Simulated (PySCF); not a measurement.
# AlH4NS: what the fields show

Input file:

```
import pyscf.grad
from pyscf import gto, dft

mol = gto.Mole()
mol.atom = '''
Al    -0.914201    -0.454965     0.272619
N     -2.379547    -0.872058     1.175006
S      0.913186    -0.064627     1.435075
H     -2.456039    -0.948326     2.184950
H     -3.278160    -1.073215     0.746297
H     -0.934637    -0.370763    -1.301678
H      1.660309     0.187616     0.334779
'''
mol.basis = 'def2-tzvpd'
mol.verbose = 3
mol.max_memory = 3720
mol.spin = 0
mol.build()

myscf = dft.RKS(mol)
myscf.xc = 'pbe0'
myscf = myscf.density_fit(auxbasis='def2-universal-jkfit')
myscf.grids.level = 3
myscf.max_cycle = 100
myscf.conv_tol = 1e-09
myscf.kernel()
if not myscf.converged:
    myscf = myscf.newton().run(myscf.mo_coeff, myscf.mo_occ)

energy = myscf.e_tot
print(f'total energy: {energy:.8f} hartree')
grad = myscf.Gradients().kernel()
dip = myscf.dip_moment()
pop, q = myscf.mulliken_pop()
```

Run with:

```sh
OMP_NUM_THREADS=2 python calc.py
```

Geometry: B3LYP-D4/def2-SVP.

All numbers below come from Gaussian-basis quantum chemistry of an isolated molecule with PySCF, energy and nuclear gradient, functional PBE0 (PySCF 2.14.0).

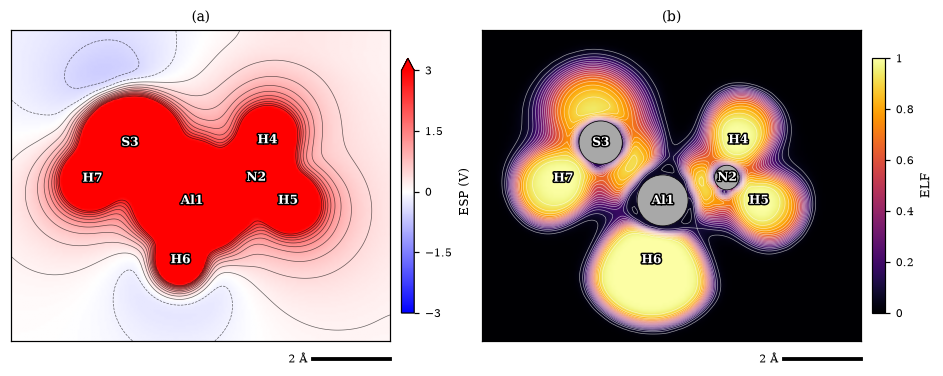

Figure 1. (a) molecular electrostatic potential; (b) electron localisation function on the molecular plane. Grey discs cover the atomic cores in the ELF map.

What does the map show?

Answer. The plane passes through Al, N, S and H nuclei.
Al–N (1.77 Å): the ELF peaks at about 0.90 in the valence shell of N, 0.7 Å from its nucleus, and is about 0.65 at the midpoint.
Al–S (2.20 Å): the ELF peaks at about 0.90 in the valence shell of S, 1.0 Å from its nucleus, and is about 0.90 at the midpoint.
N–H (1.02 Å): the ELF climbs to about 1 towards the hydrogen, as it does in any bond to H: an ordinary covalent bond to hydrogen.
S–H (1.35 Å): the ELF climbs to about 1 towards the hydrogen.
Al–H (1.58 Å): the ELF climbs to about 1 towards the hydrogen.
The ELF also peaks beside S3, away from the bonds: lone-pair regions.
In this plane, outside the dense part of the molecule, the potential is most negative (−0.6 V) near S3.

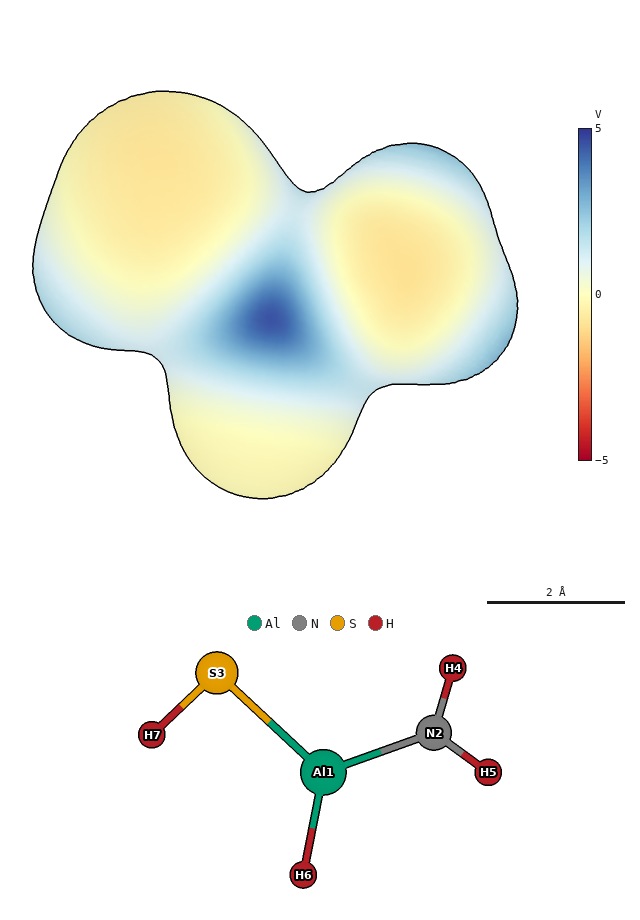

Figure 2. The electrostatic potential painted on the density surface at 0.004 e/bohr³, seen across its widest extent; red is negative and blue positive. The bare structure is drawn below in the same view.

Where is the surface potential most negative and most positive?

Answer. The most negative region (about −0.9 V) lies over N2 and S3, the most positive (about +4.3 V) over Al1.

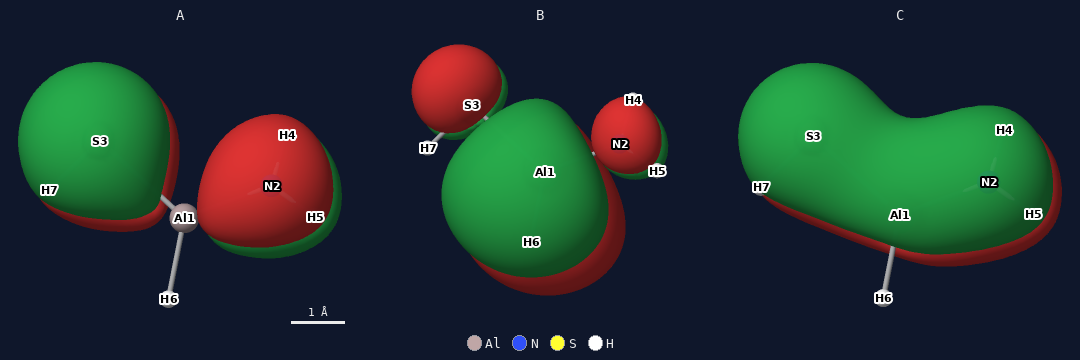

Figure 3. Three frontier orbitals at ±0.06 Å⁻³ᐟ² (green and red are the two phases), in no order.

Which picture is the HOMO−1, the HOMO and the LUMO?

Answer. C is the HOMO−1 (−7.97 eV). By Hirshfeld shares it lies mainly on N2 (about 40 %), S3 (about 35 %) and Al1 (about 20 %); it changes sign across the molecular plane (π type); π-bonding across Al1–N2 and Al1–S3. A is the HOMO (−7.35 eV). Its weight (Hirshfeld) is mainly on S3 (about 50 %) and N2 (about 30 %); it changes sign across the molecular plane (π type). B is the LUMO (−0.44 eV). It lies mainly on Al1 (about 70 %), S3 (about 10 %), H6 (about 10 %) and N2 (about 5 %); it changes sign across the molecular plane (π type).

What is the HOMO–LUMO gap?

Answer. 6.91 eV between the orbital energies.

Run time: the PySCF run behind this (7 atoms in its input) took 15 s of wall time on 2 threads of Arm Neoverse V1. The host was shared with other jobs.
